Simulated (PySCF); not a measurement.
**C3H5NO (SMILES C=NC(C)=O): density, localisation and related maps**

Input

```
{"job": {"kind": "uv", "xc": "PBE0", "basis": "def2-SVPD", "nstates": 5, "ntriplets": 0}, "charge": 0, "multiplicity": 1}
C      1.535100    -0.034300    -1.116500
N      0.915200     0.281400    -0.117000
C     -0.384100     0.731400     0.111300
C     -1.154800    -0.369200     0.889100
O     -0.796400     1.861200    -0.054900
H      0.995400    -0.064200    -2.065500
H      2.586700    -0.405500    -0.972200
H     -0.888000    -1.311200     0.461400
H     -0.914400    -0.299500     1.937900
H     -2.223800    -0.179900     0.775600
```

Run with:

```sh
OMP_NUM_THREADS=1 python probes_run.py task.json out
```

Geometry: GFN2-xTB, MD frame at 250 fs, 200 K.

All numbers below come from PBE0/def2-SVPD, SCF density, gas phase (PySCF).

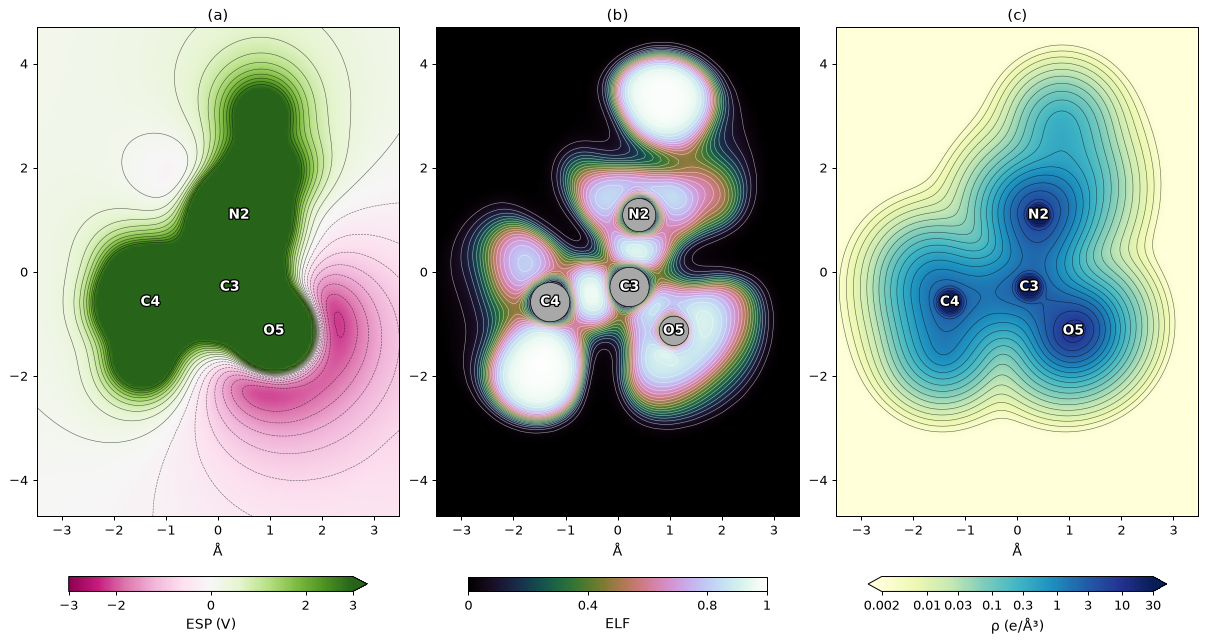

Figure 1. (a) molecular electrostatic potential; (b) ELF; (c) total electron density on the plane of atoms N2, C3 and C4. Grey discs cover the atomic cores in the ELF map.

Question: Describe what can be read from this map.

Answer:
- The section cuts through N, C and O sites.
- C–O (1.21 Å): ρ is about 3.3 e/Å³ halfway; the ELF peaks at about 0.85 between the atoms; a multiple bond.
- C–C (1.55 Å): the density is about 1.6 e/Å³ at the midpoint; the ELF peaks at about 0.95 between the atoms, as expected for localised, covalent bonding.
- C–N (1.39 Å): ρ at the midpoint is about 2.2 e/Å³; the ELF peaks at about 0.95 between the atoms (localised, covalent bonding).
- The ELF also peaks beside O5 and N2, away from the bonds: lone-pair regions.
- Outside the dense part of the molecule the potential is most negative (−2.2 V) near O5.

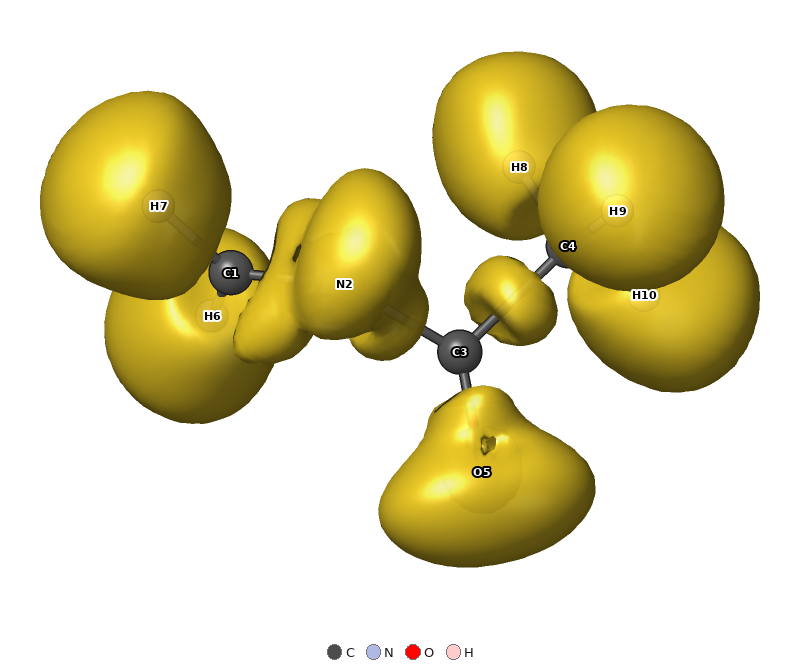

Figure 2. Isosurface of the ELF at 0.75 (yellow), seen across its widest extent. Core shells and regions of very low density are left out.

Question: Identify the bonds, lone pairs and shells in this picture.

Answer: At this value the surface marks out one region between bonded C–C atoms (shared pairs), five regions around hydrogen nuclei, one region on N in which the atom's valence shell and bonds are merged and one region on O in which the atom's valence shell and bonds are merged. Along the contacts the grid gives the following. C–N (1.22 Å): the ELF peaks at about 0.90 between the atoms (a short, multiple covalent bond).

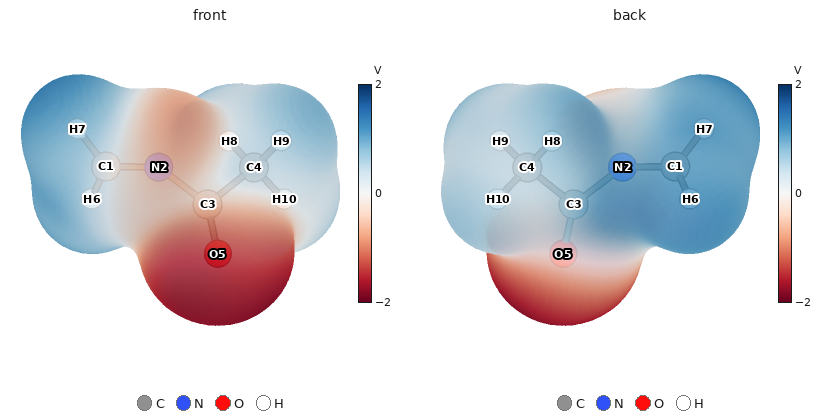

Figure 3. The electrostatic potential painted on the density surface at 0.002 e/bohr³, seen at a tilt and from behind; the colour scale runs from red (negative) to blue (positive).

Question: Where is the surface potential most negative and most positive?

Answer: The most negative region (about −1.8 V) lies over O5, the most positive (about +1.3 V) over C1, C3, H6 and H7. O5 is the likeliest acceptor of a hydrogen bond.

Question: How polar is the molecule by this calculation?

Answer: Its dipole moment is 3.54 D.

The TDDFT PBE0/def2-SVPD run behind this (10 atoms in its input) took 16 s of wall time on one thread of Arm Neoverse V1, with a peak memory of 0.58 GiB. The host was shared with other jobs, which can slow a run.
